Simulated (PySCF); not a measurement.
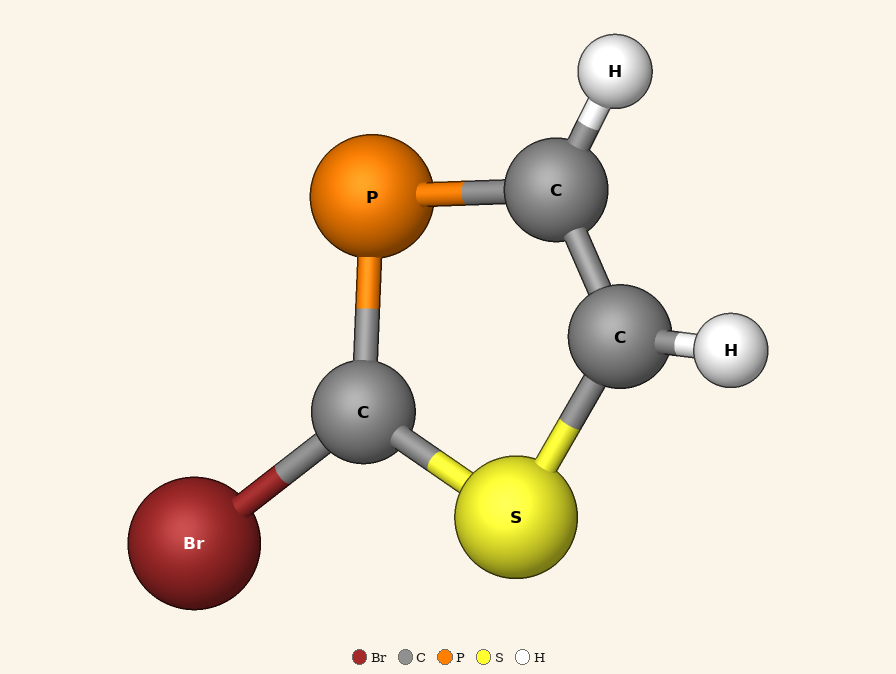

The computed structure is the end point of a GFN2-xTB optimisation. No frequency run is at hand to confirm it as a minimum. Level of theory: CAM-B3LYP/def2-SVPD, gas phase (PySCF 2.14.0). Excitations: vertical, linear response.

What does the calculation give?

The species is C3H2BrPS (`Brc1pccs1`).
- dipole moment: 2.17 D
- HOMO energy (Kohn–Sham orbital): −8.06 eV
- LUMO energy (Kohn–Sham orbital): −0.75 eV
- HOMO–LUMO gap: 7.31 eV
- mean static polarisability: 96.9 bohr³
- lowest vertical singlet excitation: 4.60 eV
- its oscillator strength: 0.139
- brightest of the 8 lowest singlets: 6.14 eV
- its oscillator strength: 0.17

The geometry is semi-empirical. Around Br, P such bond lengths and angles can be off by a tenth of an ångström or more and by several degrees, and values that hang on the shape move with them.

Time and hardware: the TDDFT CAM-B3LYP/def2-SVPD run behind this (8 atoms in its input) took 58 s (wall time) on one thread (processor not recorded).
